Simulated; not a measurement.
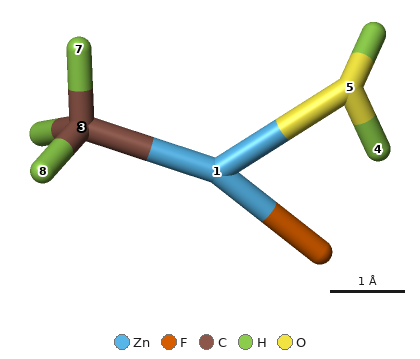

**Figure 1.** The structure as given in the input (stick view, seen at a tilt; atoms are numbered from 1 in the order of the input). Sticks mark near contacts.

## Run report: CH₅FOZn, molecular dynamics (part 1 of 5)

- system: CH₅FOZn
- method: RKS PBE0-D4/def2-SVP

It belongs to a series of runs on one base structure; here: dynamics from the highest image of the converged band. Figures and captions count atoms from 1; the log counts them from 0 in places.

What the program printed
```
Engine: dft, x86_64-unknown-linux-gnu
Functional definition: PBE0
  parameter a = 0.25
  parameter kappa = 0.804
  parameter beta = 0.06672455060314922
  exchange = (1 - a)*pbe_x(kappa = kappa, mu = beta*pi^2/3) + a*exact_x
  correlation = pbe_c(beta = beta)
1034 factors; integrals over basis functions are off by at most 4.4e-4 eV
mean field evaluation 1: about -54269.3091 eV, gradient 7.3e1 eV
mean field evaluation 2: about -54261.4760 eV, gradient 9.8e1 eV
mean field evaluation 4: about -54279.0659 eV, gradient 3.6e0 eV
mean field evaluation 8: about -54279.1697 eV, gradient 3.6e-1 eV
mean field evaluation 16: about -54279.1698 eV, gradient 7.9e-5 eV
mean field -54279.16983561 eV, -1994.7226997161 hartree, gradient 7.9e-5 eV, S^2 0.000000; 0 other end points of the search recorded, 0 dependent functions left out
the calculation of the forces begins
reference -54279.16987083 eV, -1994.7227010102 hartree; 29, 29 occupied and 69, 69 virtual orbitals, 1034 factors
md step     0: t =     0.00 fs  T =   100.0 K  F+E_penalty+E_count = -54279.26702676 eV  E_kin = 0.090482 eV  conserved = -54279.17654476 eV  (25 SCF iters)
these checks for a lower state are left out or cut short: starts, cluster_reference, orbital_swaps, neighbouring_geometries, increment
1034 factors; integrals over basis functions are off by at most 4.5e-4 eV
mean field -54279.16855000 eV, -1994.7226524707 hartree, gradient 2.6e-5 eV, S^2 0.000000; 0 other end points of the search recorded, 0 dependent functions left out
the calculation of the forces begins
reference -54279.16858523 eV, -1994.7226537651 hartree; 29, 29 occupied and 69, 69 virtual orbitals, 1034 factors
md step     1: t =     0.50 fs  T =    98.6 K  F+E_penalty+E_count = -54279.26570399 eV  E_kin = 0.089185 eV  conserved = -54279.17651914 eV  (23 SCF iters)
[... from here on the SCF iterations and repeated set-up lines of each step are left out, up to the last step ...]
md step     2: t =     1.00 fs  T =    94.8 K  F+E_penalty+E_count = -54279.26225133 eV  E_kin = 0.085799 eV  conserved = -54279.17645279 eV  (23 SCF iters)
md step     3: t =     1.50 fs  T =    89.9 K  F+E_penalty+E_count = -54279.25770563 eV  E_kin = 0.081335 eV  conserved = -54279.17637072 eV  (23 SCF iters)
md step     4: t =     2.00 fs  T =    85.1 K  F+E_penalty+E_count = -54279.25334481 eV  E_kin = 0.077040 eV  conserved = -54279.17630506 eV  (23 SCF iters)
md step     5: t =     2.50 fs  T =    81.7 K  F+E_penalty+E_count = -54279.25018882 eV  E_kin = 0.073907 eV  conserved = -54279.17628154 eV  (23 SCF iters)
md step     6: t =     3.00 fs  T =    79.9 K  F+E_penalty+E_count = -54279.24860475 eV  E_kin = 0.072297 eV  conserved = -54279.17630760 eV  (23 SCF iters)
md step     7: t =     3.50 fs  T =    79.4 K  F+E_penalty+E_count = -54279.24819176 eV  E_kin = 0.071822 eV  conserved = -54279.17636961 eV  (23 SCF iters)
md step     8: t =     4.00 fs  T =    79.1 K  F+E_penalty+E_count = -54279.24799130 eV  E_kin = 0.071552 eV  conserved = -54279.17643925 eV  (23 SCF iters)
md step     9: t =     4.50 fs  T =    77.8 K  F+E_penalty+E_count = -54279.24692036 eV  E_kin = 0.070433 eV  conserved = -54279.17648722 eV  (23 SCF iters)
md step    10: t =     5.00 fs  T =    74.9 K  F+E_penalty+E_count = -54279.24422771 eV  E_kin = 0.067733 eV  conserved = -54279.17649491 eV  (23 SCF iters)
md step    11: t =     5.50 fs  T =    70.0 K  F+E_penalty+E_count = -54279.23978580 eV  E_kin = 0.063325 eV  conserved = -54279.17646083 eV  (23 SCF iters)
md step    12: t =     6.00 fs  T =    63.8 K  F+E_penalty+E_count = -54279.23411771 eV  E_kin = 0.057718 eV  conserved = -54279.17639959 eV  (23 SCF iters)
md step    13: t =     6.50 fs  T =    57.3 K  F+E_penalty+E_count = -54279.22817423 eV  E_kin = 0.051840 eV  conserved = -54279.17633439 eV  (23 SCF iters)
md step    14: t =     7.00 fs  T =    51.6 K  F+E_penalty+E_count = -54279.22297096 eV  E_kin = 0.046683 eV  conserved = -54279.17628804 eV  (23 SCF iters)
md step    15: t =     7.50 fs  T =    47.5 K  F+E_penalty+E_count = -54279.21923376 eV  E_kin = 0.042960 eV  conserved = -54279.17627405 eV  (23 SCF iters)
md step    16: t =     8.00 fs  T =    45.2 K  F+E_penalty+E_count = -54279.21718609 eV  E_kin = 0.040893 eV  conserved = -54279.17629282 eV  (23 SCF iters)
md step    17: t =     8.50 fs  T =    44.4 K  F+E_penalty+E_count = -54279.21653884 eV  E_kin = 0.040205 eV  conserved = -54279.17633368 eV  (22 SCF iters)
md step    18: t =     9.00 fs  T =    44.5 K  F+E_penalty+E_count = -54279.21665367 eV  E_kin = 0.040273 eV  conserved = -54279.17638099 eV  (23 SCF iters)
md step    19: t =     9.50 fs  T =    44.6 K  F+E_penalty+E_count = -54279.21678664 eV  E_kin = 0.040366 eV  conserved = -54279.17642070 eV  (24 SCF iters)
md step    20: t =    10.00 fs  T =    44.1 K  F+E_penalty+E_count = -54279.21631274 eV  E_kin = 0.039869 eV  conserved = -54279.17644358 eV  (24 SCF iters)
md step    21: t =    10.50 fs  T =    42.5 K  F+E_penalty+E_count = -54279.21487524 eV  E_kin = 0.038430 eV  conserved = -54279.17644550 eV  (26 SCF iters)
md step    22: t =    11.00 fs  T =    39.8 K  F+E_penalty+E_count = -54279.21245387 eV  E_kin = 0.036028 eV  conserved = -54279.17642613 eV  (24 SCF iters)
md step    23: t =    11.50 fs  T =    36.4 K  F+E_penalty+E_count = -54279.20936605 eV  E_kin = 0.032976 eV  conserved = -54279.17638976 eV  (24 SCF iters)
md step    24: t =    12.00 fs  T =    33.0 K  F+E_penalty+E_count = -54279.20619699 eV  E_kin = 0.029852 eV  conserved = -54279.17634537 eV  (23 SCF iters)
md step    25: t =    12.50 fs  T =    30.2 K  F+E_penalty+E_count = -54279.20364861 eV  E_kin = 0.027341 eV  conserved = -54279.17630735 eV  (23 SCF iters)
md step    26: t =    13.00 fs  T =    28.8 K  F+E_penalty+E_count = -54279.20231471 eV  E_kin = 0.026024 eV  conserved = -54279.17629062 eV  (23 SCF iters)
md step    27: t =    13.50 fs  T =    28.9 K  F+E_penalty+E_count = -54279.20245363 eV  E_kin = 0.026150 eV  conserved = -54279.17630358 eV  (23 SCF iters)
md step    28: t =    14.00 fs  T =    30.4 K  F+E_penalty+E_count = -54279.20386403 eV  E_kin = 0.027522 eV  conserved = -54279.17634225 eV  (23 SCF iters)
md step    29: t =    14.50 fs  T =    32.7 K  F+E_penalty+E_count = -54279.20594469 eV  E_kin = 0.029553 eV  conserved = -54279.17639175 eV  (23 SCF iters)
md step    30: t =    15.00 fs  T =    34.8 K  F+E_penalty+E_count = -54279.20792453 eV  E_kin = 0.031492 eV  conserved = -54279.17643256 eV  (23 SCF iters)
md step    31: t =    15.50 fs  T =    36.2 K  F+E_penalty+E_count = -54279.20916231 eV  E_kin = 0.032713 eV  conserved = -54279.17644959 eV  (24 SCF iters)
md step    32: t =    16.00 fs  T =    36.4 K  F+E_penalty+E_count = -54279.20938138 eV  E_kin = 0.032943 eV  conserved = -54279.17643805 eV  (24 SCF iters)
md step    33: t =    16.50 fs  T =    35.7 K  F+E_penalty+E_count = -54279.20874889 eV  E_kin = 0.032345 eV  conserved = -54279.17640384 eV  (23 SCF iters)
md step    34: t =    17.00 fs  T =    34.7 K  F+E_penalty+E_count = -54279.20778961 eV  E_kin = 0.031430 eV  conserved = -54279.17635963 eV  (23 SCF iters)
md step    35: t =    17.50 fs  T =    34.1 K  F+E_penalty+E_count = -54279.20719095 eV  E_kin = 0.030871 eV  conserved = -54279.17631964 eV  (23 SCF iters)
md step    36: t =    18.00 fs  T =    34.6 K  F+E_penalty+E_count = -54279.20757825 eV  E_kin = 0.031282 eV  conserved = -54279.17629596 eV  (23 SCF iters)
md step    37: t =    18.50 fs  T =    36.5 K  F+E_penalty+E_count = -54279.20932320 eV  E_kin = 0.033028 eV  conserved = -54279.17629567 eV  (23 SCF iters)
md step    38: t =    19.00 fs  T =    39.9 K  F+E_penalty+E_count = -54279.21242853 eV  E_kin = 0.036109 eV  conserved = -54279.17631975 eV  (22 SCF iters)
md step    39: t =    19.50 fs  T =    44.4 K  F+E_penalty+E_count = -54279.21651243 eV  E_kin = 0.040150 eV  conserved = -54279.17636221 eV  (23 SCF iters)
md step    40: t =    20.00 fs  T =    49.2 K  F+E_penalty+E_count = -54279.22090504 eV  E_kin = 0.044494 eV  conserved = -54279.17641091 eV  (24 SCF iters)
md step    41: t =    20.50 fs  T =    53.5 K  F+E_penalty+E_count = -54279.22484217 eV  E_kin = 0.048391 eV  conserved = -54279.17645073 eV  (24 SCF iters)
md step    42: t =    21.00 fs  T =    56.6 K  F+E_penalty+E_count = -54279.22770494 eV  E_kin = 0.051237 eV  conserved = -54279.17646813 eV  (25 SCF iters)
md step    43: t =    21.50 fs  T =    58.3 K  F+E_penalty+E_count = -54279.22922874 eV  E_kin = 0.052772 eV  conserved = -54279.17645708 eV  (24 SCF iters)
md step    44: t =    22.00 fs  T =    58.8 K  F+E_penalty+E_count = -54279.22959893 eV  E_kin = 0.053178 eV  conserved = -54279.17642110 eV  (26 SCF iters)
md step    45: t =    22.50 fs  T =    58.6 K  F+E_penalty+E_count = -54279.22938851 eV  E_kin = 0.053015 eV  conserved = -54279.17637392 eV  (25 SCF iters)
md step    46: t =    23.00 fs  T =    58.6 K  F+E_penalty+E_count = -54279.22933980 eV  E_kin = 0.053005 eV  conserved = -54279.17633487 eV  (24 SCF iters)
md step    47: t =    23.50 fs  T =    59.4 K  F+E_penalty+E_count = -54279.23006165 eV  E_kin = 0.053740 eV  conserved = -54279.17632151 eV  (24 SCF iters)
md step    48: t =    24.00 fs  T =    61.3 K  F+E_penalty+E_count = -54279.23176179 eV  E_kin = 0.055421 eV  conserved = -54279.17634062 eV  (25 SCF iters)
md step    49: t =    24.50 fs  T =    63.8 K  F+E_penalty+E_count = -54279.23414307 eV  E_kin = 0.057759 eV  conserved = -54279.17638451 eV  (24 SCF iters)
md step    50: t =    25.00 fs  T =    66.4 K  F+E_penalty+E_count = -54279.23652462 eV  E_kin = 0.060091 eV  conserved = -54279.17643377 eV  (23 SCF iters)
md step    51: t =    25.50 fs  T =    68.2 K  F+E_penalty+E_count = -54279.23814039 eV  E_kin = 0.061673 eV  conserved = -54279.17646690 eV  (23 SCF iters)
md step    52: t =    26.00 fs  T =    68.5 K  F+E_penalty+E_count = -54279.23846822 eV  E_kin = 0.061997 eV  conserved = -54279.17647081 eV  (24 SCF iters)
md step    53: t =    26.50 fs  T =    67.4 K  F+E_penalty+E_count = -54279.23742826 eV  E_kin = 0.060980 eV  conserved = -54279.17644783 eV  (23 SCF iters)
md step    54: t =    27.00 fs  T =    65.2 K  F+E_penalty+E_count = -54279.23536010 eV  E_kin = 0.058949 eV  conserved = -54279.17641097 eV  (24 SCF iters)
md step    55: t =    27.50 fs  T =    62.4 K  F+E_penalty+E_count = -54279.23282388 eV  E_kin = 0.056447 eV  conserved = -54279.17637676 eV  (24 SCF iters)
md step    56: t =    28.00 fs  T =    59.7 K  F+E_penalty+E_count = -54279.23034757 eV  E_kin = 0.053991 eV  conserved = -54279.17635627 eV  (24 SCF iters)
md step    57: t =    28.50 fs  T =    57.4 K  F+E_penalty+E_count = -54279.22825450 eV  E_kin = 0.051903 eV  conserved = -54279.17635144 eV  (24 SCF iters)
md step    58: t =    29.00 fs  T =    55.6 K  F+E_penalty+E_count = -54279.22662853 eV  E_kin = 0.050272 eV  conserved = -54279.17635694 eV  (24 SCF iters)
md step    59: t =    29.50 fs  T =    54.2 K  F+E_penalty+E_count = -54279.22538729 eV  E_kin = 0.049021 eV  conserved = -54279.17636649 eV  (24 SCF iters)
md step    60: t =    30.00 fs  T =    53.1 K  F+E_penalty+E_count = -54279.22438055 eV  E_kin = 0.048004 eV  conserved = -54279.17637623 eV  (23 SCF iters)
md step    61: t =    30.50 fs  T =    52.0 K  F+E_penalty+E_count = -54279.22345223 eV  E_kin = 0.047067 eV  conserved = -54279.17638558 eV  (23 SCF iters)
md step    62: t =    31.00 fs  T =    50.9 K  F+E_penalty+E_count = -54279.22245288 eV  E_kin = 0.046057 eV  conserved = -54279.17639553 eV  (24 SCF iters)
md step    63: t =    31.50 fs  T =    49.5 K  F+E_penalty+E_count = -54279.22123199 eV  E_kin = 0.044827 eV  conserved = -54279.17640507 eV  (25 SCF iters)
md step    64: t =    32.00 fs  T =    47.8 K  F+E_penalty+E_count = -54279.21965303 eV  E_kin = 0.043242 eV  conserved = -54279.17641079 eV  (24 SCF iters)
md step    65: t =    32.50 fs  T =    45.6 K  F+E_penalty+E_count = -54279.21764372 eV  E_kin = 0.041235 eV  conserved = -54279.17640826 eV  (24 SCF iters)
md step    66: t =    33.00 fs  T =    43.0 K  F+E_penalty+E_count = -54279.21525942 eV  E_kin = 0.038864 eV  conserved = -54279.17639532 eV  (26 SCF iters)
md step    67: t =    33.50 fs  T =    40.2 K  F+E_penalty+E_count = -54279.21271363 eV  E_kin = 0.036339 eV  conserved = -54279.17637452 eV  (24 SCF iters)
md step    68: t =    34.00 fs  T =    37.6 K  F+E_penalty+E_count = -54279.21033929 eV  E_kin = 0.033987 eV  conserved = -54279.17635234 eV  (24 SCF iters)
md step    69: t =    34.50 fs  T =    35.5 K  F+E_penalty+E_count = -54279.20848552 eV  E_kin = 0.032148 eV  conserved = -54279.17633728 eV  (24 SCF iters)
md step    70: t =    35.00 fs  T =    34.3 K  F+E_penalty+E_count = -54279.20738912 eV  E_kin = 0.031054 eV  conserved = -54279.17633542 eV  (24 SCF iters)
md step    71: t =    35.50 fs  T =    34.0 K  F+E_penalty+E_count = -54279.20708037 eV  E_kin = 0.030732 eV  conserved = -54279.17634798 eV  (23 SCF iters)
md step    72: t =    36.00 fs  T =    34.3 K  F+E_penalty+E_count = -54279.20736147 eV  E_kin = 0.030990 eV  conserved = -54279.17637113 eV  (22 SCF iters)
md step    73: t =    36.50 fs  T =    34.8 K  F+E_penalty+E_count = -54279.20786450 eV  E_kin = 0.031467 eV  conserved = -54279.17639731 eV  (23 SCF iters)
md step    74: t =    37.00 fs  T =    35.1 K  F+E_penalty+E_count = -54279.20817017 eV  E_kin = 0.031753 eV  conserved = -54279.17641742 eV  (24 SCF iters)
md step    75: t =    37.50 fs  T =    34.8 K  F+E_penalty+E_count = -54279.20795306 eV  E_kin = 0.031530 eV  conserved = -54279.17642345 eV  (24 SCF iters)
md step    76: t =    38.00 fs  T =    33.9 K  F+E_penalty+E_count = -54279.20710907 eV  E_kin = 0.030698 eV  conserved = -54279.17641152 eV  (25 SCF iters)
md step    77: t =    38.50 fs  T =    32.5 K  F+E_penalty+E_count = -54279.20581753 eV  E_kin = 0.029434 eV  conserved = -54279.17638394 eV  (25 SCF iters)
md step    78: t =    39.00 fs  T =    31.1 K  F+E_penalty+E_count = -54279.20450546 eV  E_kin = 0.028156 eV  conserved = -54279.17634911 eV  (25 SCF iters)
md step    79: t =    39.50 fs  T =    30.3 K  F+E_penalty+E_count = -54279.20371496 eV  E_kin = 0.027396 eV  conserved = -54279.17631912 eV  (25 SCF iters)
md step    80: t =    40.00 fs  T =    30.5 K  F+E_penalty+E_count = -54279.20391346 eV  E_kin = 0.027608 eV  conserved = -54279.17630530 eV  (24 SCF iters)
md step    81: t =    40.50 fs  T =    32.1 K  F+E_penalty+E_count = -54279.20531431 eV  E_kin = 0.029000 eV  conserved = -54279.17631419 eV  (22 SCF iters)
md step    82: t =    41.00 fs  T =    34.7 K  F+E_penalty+E_count = -54279.20777514 eV  E_kin = 0.031430 eV  conserved = -54279.17634474 eV  (23 SCF iters)
md step    83: t =    41.50 fs  T =    38.1 K  F+E_penalty+E_count = -54279.21081943 eV  E_kin = 0.034432 eV  conserved = -54279.17638726 eV  (24 SCF iters)
md step    84: t =    42.00 fs  T =    41.3 K  F+E_penalty+E_count = -54279.21378845 eV  E_kin = 0.037362 eV  conserved = -54279.17642658 eV  (23 SCF iters)
md step    85: t =    42.50 fs  T =    43.8 K  F+E_penalty+E_count = -54279.21607845 eV  E_kin = 0.039631 eV  conserved = -54279.17644750 eV  (24 SCF iters)
md step    86: t =    43.00 fs  T =    45.2 K  F+E_penalty+E_count = -54279.21737755 eV  E_kin = 0.040936 eV  conserved = -54279.17644107 eV  (24 SCF iters)
md step    87: t =    43.50 fs  T =    45.7 K  F+E_penalty+E_count = -54279.21780071 eV  E_kin = 0.041391 eV  conserved = -54279.17640940 eV  (24 SCF iters)
md step    88: t =    44.00 fs  T =    45.8 K  F+E_penalty+E_count = -54279.21784971 eV  E_kin = 0.041483 eV  conserved = -54279.17636633 eV  (27 SCF iters)
md step    89: t =    44.50 fs  T =    46.3 K  F+E_penalty+E_count = -54279.21819781 eV  E_kin = 0.041867 eV  conserved = -54279.17633120 eV  (25 SCF iters)
md step    90: t =    45.00 fs  T =    47.6 K  F+E_penalty+E_count = -54279.21939173 eV  E_kin = 0.043072 eV  conserved = -54279.17631969 eV  (24 SCF iters)
md step    91: t =    45.50 fs  T =    50.0 K  F+E_penalty+E_count = -54279.22161153 eV  E_kin = 0.045275 eV  conserved = -54279.17633621 eV  (24 SCF iters)
md step    92: t =    46.00 fs  T =    53.3 K  F+E_penalty+E_count = -54279.22460160 eV  E_kin = 0.048229 eV  conserved = -54279.17637284 eV  (24 SCF iters)
md step    93: t =    46.50 fs  T =    56.8 K  F+E_penalty+E_count = -54279.22779155 eV  E_kin = 0.051378 eV  conserved = -54279.17641400 eV  (23 SCF iters)
md step    94: t =    47.00 fs  T =    59.8 K  F+E_penalty+E_count = -54279.23053327 eV  E_kin = 0.054089 eV  conserved = -54279.17644467 eV  (23 SCF iters)
md step    95: t =    47.50 fs  T =    61.8 K  F+E_penalty+E_count = -54279.23233658 eV  E_kin = 0.055881 eV  conserved = -54279.17645587 eV  (23 SCF iters)
md step    96: t =    48.00 fs  T =    62.5 K  F+E_penalty+E_count = -54279.23301372 eV  E_kin = 0.056567 eV  conserved = -54279.17644630 eV  (23 SCF iters)
md step    97: t =    48.50 fs  T =    62.2 K  F+E_penalty+E_count = -54279.23270070 eV  E_kin = 0.056279 eV  conserved = -54279.17642178 eV  (24 SCF iters)
md step    98: t =    49.00 fs  T =    61.2 K  F+E_penalty+E_count = -54279.23177201 eV  E_kin = 0.055380 eV  conserved = -54279.17639156 eV  (24 SCF iters)
md step    99: t =    49.50 fs  T =    60.1 K  F+E_penalty+E_count = -54279.23069907 eV  E_kin = 0.054334 eV  conserved = -54279.17636462 eV  (24 SCF iters)
md step   100: t =    50.00 fs  T =    59.2 K  F+E_penalty+E_count = -54279.22990695 eV  E_kin = 0.053559 eV  conserved = -54279.17634751 eV  (24 SCF iters)
md step   101: t =    50.50 fs  T =    58.9 K  F+E_penalty+E_count = -54279.22966926 eV  E_kin = 0.053326 eV  conserved = -54279.17634296 eV  (23 SCF iters)
md step   102: t =    51.00 fs  T =    59.4 K  F+E_penalty+E_count = -54279.23006021 eV  E_kin = 0.053709 eV  conserved = -54279.17635099 eV  (24 SCF iters)
md step   103: t =    51.50 fs  T =    60.3 K  F+E_penalty+E_count = -54279.23095586 eV  E_kin = 0.054587 eV  conserved = -54279.17636920 eV  (23 SCF iters)
md step   104: t =    52.00 fs  T =    61.5 K  F+E_penalty+E_count = -54279.23207040 eV  E_kin = 0.055676 eV  conserved = -54279.17639420 eV  (23 SCF iters)
md step   105: t =    52.50 fs  T =    62.5 K  F+E_penalty+E_count = -54279.23301359 eV  E_kin = 0.056593 eV  conserved = -54279.17642079 eV  (23 SCF iters)
md step   106: t =    53.00 fs  T =    62.9 K  F+E_penalty+E_count = -54279.23337415 eV  E_kin = 0.056933 eV  conserved = -54279.17644163 eV  (24 SCF iters)
md step   107: t =    53.50 fs  T =    62.3 K  F+E_penalty+E_count = -54279.23283452 eV  E_kin = 0.056386 eV  conserved = -54279.17644855 eV  (25 SCF iters)
md step   108: t =    54.00 fs  T =    60.6 K  F+E_penalty+E_count = -54279.23130007 eV  E_kin = 0.054865 eV  conserved = -54279.17643519 eV  (24 SCF iters)
md step   109: t =    54.50 fs  T =    58.1 K  F+E_penalty+E_count = -54279.22899176 eV  E_kin = 0.052589 eV  conserved = -54279.17640229 eV  (24 SCF iters)
md step   110: t =    55.00 fs  T =    55.3 K  F+E_penalty+E_count = -54279.22642875 eV  E_kin = 0.050068 eV  conserved = -54279.17636029 eV  (24 SCF iters)
md step   111: t =    55.50 fs  T =    53.0 K  F+E_penalty+E_count = -54279.22426427 eV  E_kin = 0.047938 eV  conserved = -54279.17632659 eV  (27 SCF iters)
md step   112: t =    56.00 fs  T =    51.6 K  F+E_penalty+E_count = -54279.22301892 eV  E_kin = 0.046702 eV  conserved = -54279.17631718 eV  (22 SCF iters)
md step   113: t =    56.50 fs  T =    51.4 K  F+E_penalty+E_count = -54279.22283542 eV  E_kin = 0.046497 eV  conserved = -54279.17633811 eV  (23 SCF iters)
md step   114: t =    57.00 fs  T =    52.0 K  F+E_penalty+E_count = -54279.22338746 eV  E_kin = 0.047006 eV  conserved = -54279.17638131 eV  (23 SCF iters)
md step   115: t =    57.50 fs  T =    52.6 K  F+E_penalty+E_count = -54279.22400272 eV  E_kin = 0.047574 eV  conserved = -54279.17642842 eV  (23 SCF iters)
md step   116: t =    58.00 fs  T =    52.5 K  F+E_penalty+E_count = -54279.22394431 eV  E_kin = 0.047485 eV  conserved = -54279.17645956 eV  (24 SCF iters)
md step   117: t =    58.50 fs  T =    51.1 K  F+E_penalty+E_count = -54279.22271787 eV  E_kin = 0.046255 eV  conserved = -54279.17646238 eV  (24 SCF iters)
md step   118: t =    59.00 fs  T =    48.4 K  F+E_penalty+E_count = -54279.22026948 eV  E_kin = 0.043834 eV  conserved = -54279.17643571 eV  (24 SCF iters)
md step   119: t =    59.50 fs  T =    44.9 K  F+E_penalty+E_count = -54279.21700780 eV  E_kin = 0.040619 eV  conserved = -54279.17638914 eV  (25 SCF iters)
md step   120: t =    60.00 fs  T =    41.2 K  F+E_penalty+E_count = -54279.21365758 eV  E_kin = 0.037319 eV  conserved = -54279.17633861 eV  (23 SCF iters)
```

The PBE0-D4/def2-SVP dynamics run behind this (9 atoms in its input) needed 5.7 min of wall time on 2 threads of Intel Xeon Platinum 8488C (Sapphire Rapids), with a peak memory of 0.24 GiB. Command: `dft run input.yaml --threads 2 --pin off --max-ram 3072MiB --backend cpu --events-out ev --progress --plain --runs-dir out`. The host was shared, and the program was a development build.
